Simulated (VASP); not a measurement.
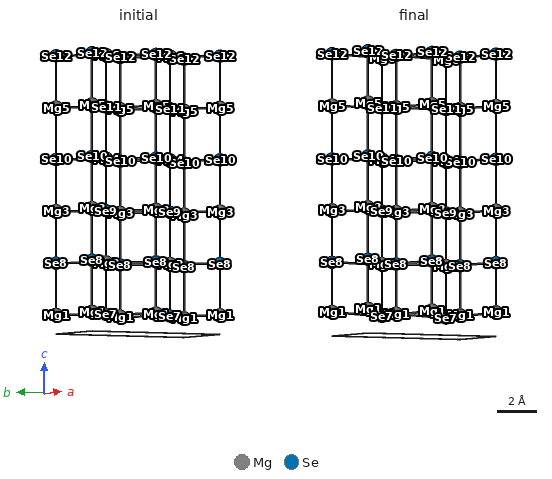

The structure of a slab of composition MgSe before (left) and after (right) a relaxation, at one scale.

A ball-and-stick model of the 1 × 2 repeat of the cell, outlined in the plane, without the vacuum, seen from a free direction.

The run lets the atoms move in a fixed cell.

All numbers below come from Kohn-Sham DFT of a periodic cell, PBEsol, VASP PAW PBE potentials, recommended (VASP).

The input:
```
SYSTEM = MgSe
PREC     = Accurate       ! precision mode
ENCUT    = 520            ! plane-wave cutoff, eV
EDIFF    = 1E-6           ! SCF threshold, eV
ISMEAR   = 0              ! smearing method
SIGMA    = 0.03           ! smearing width, eV
LREAL    = .False.        ! projectors in reciprocal space
LASPH    = .True.         ! aspherical terms in the spheres
NELM     = 120            ! most SCF steps
ALGO     = Normal         ! electronic algorithm
ISIF     = 2              ! what is computed and relaxed
LWAVE    = .False.        ! write WAVECAR
LCHARG   = .False.        ! write CHGCAR
LDIPOL   = .True.       
IDIPOL   = 3            
DIPOL    = 0.5 0.5 0.500
GGA      = PS             ! functional
IBRION   = 2              ! ionic algorithm
NSW      = 90             ! ionic steps
EDIFFG   = -0.01          ! ionic threshold
KPAR     = 4
```

Launched with:
```bash
cat potpaw_PBE.64/Mg/POTCAR potpaw_PBE.64/Se/POTCAR > POTCAR
mpirun -np 4 vasp_std > vasp.out
```

**What changed between the two?**

The largest moves relative to the layer's centre, 0.16 Å, are those of Mg1 and Mg6. Mg1 goes along the normal (+c). By element the largest moves are Mg 0.16 Å, Se 0.11 Å. The cell doesn't change. Near-neighbour distances that change, for instance: Mg1–Se8 2.724 → 2.612 Å, Mg2–Se9 2.724 → 2.791 Å, Mg3–Se10 2.724 → 2.709 Å, Mg1–Se7 2.724 → 2.737 Å. Bond angles that change, for instance: Se7–Mg1–Se7 180.0° → 169.0°, Mg1–Se7–Mg1 180.0° → 169.0°, Se8–Mg2–Se8 180.0° → 174.0°. After 8 geometry steps the energy has fallen by 0.148 eV per cell of the calculation. The largest force component goes from 0.57 to 0.0095 eV/Å.

Timing: the PBEsol relaxation behind this (12 atoms in its input) took 5 min of wall time on 4 MPI ranks of Intel Xeon Platinum 8488C (Sapphire Rapids). The host was shared with other jobs.
